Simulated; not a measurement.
# 1T-MgCl₂ 6 layers: how its atoms lie

1T-MgCl₂ 6 layers; a = 3.623 Å in the plane. Cell and atoms were relaxed with PBE with D3(BJ) dispersion.

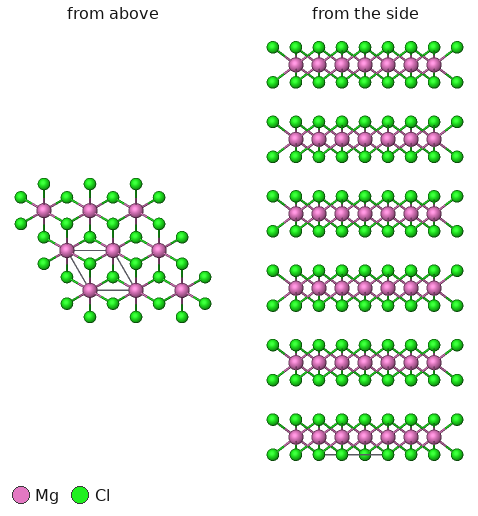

Six layers lie on one another. The gap between them, from the highest nuclei of one to the lowest of the next, measures 3.10 or 3.11 Å, and no bonds cross it. The closest atoms on its two sides are 3.75 Å apart. Each Mg has six Cl neighbours, 2.50–2.51 Å away, at the corners of an octahedron. Seen from above, the upper and lower neighbours of Mg show at different places, turned by about 60°, which tells the octahedron from a prism.

The run (cell relaxation, PBE-D3(BJ), MgCl2, 18 atoms, k-mesh 12×12×1, cutoff 420 eV) took 5.6 min on 4 threads of Arm Neoverse V2, shared host.
